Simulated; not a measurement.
# Dielectric screening across five layers of CdS(110)

Five layers of CdS(110) in a weak electric field along the normal (PBEsol in the unnamed code), with the atoms relaxed in the field. The curve is the change of the local field over that of the applied one, averaged over planes and then over 2.1 Å along z; ticks mark the 7 atomic layers.

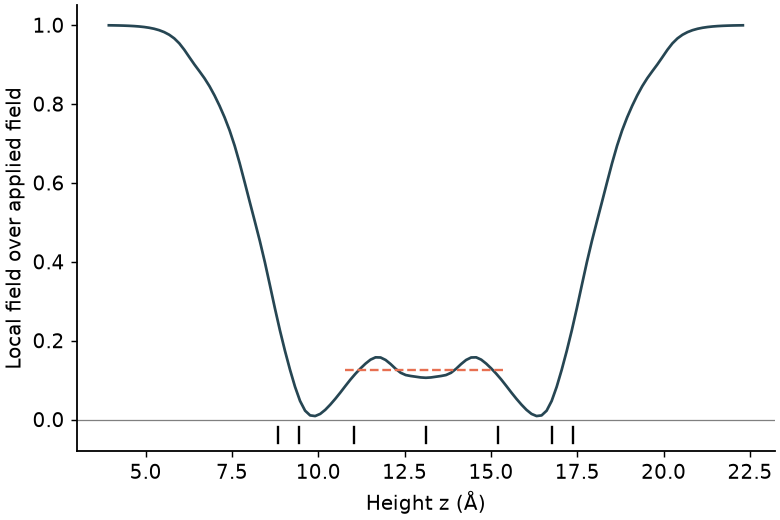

At the edges of the plot the field comes close to the applied one. In the middle it averages 0.13 of the applied field (dashed), whose inverse, about 8.0, is a rough figure for the permittivity of the interior across the layers, from electrons and atoms together. It isn't uniform: in the inner half of that range it swings between 0.11 and 0.15.

Values given without a source come from calculations.

Measured cost of this study's runs, whether or not they are used above (unnamed code, relaxation of atoms, PBEsol, CdS, 10 atoms, k-mesh 6×6×1, cutoff 420 eV): 2 runs, 71 to 72 s each, on 4 threads of Arm Neoverse V1, shared host.
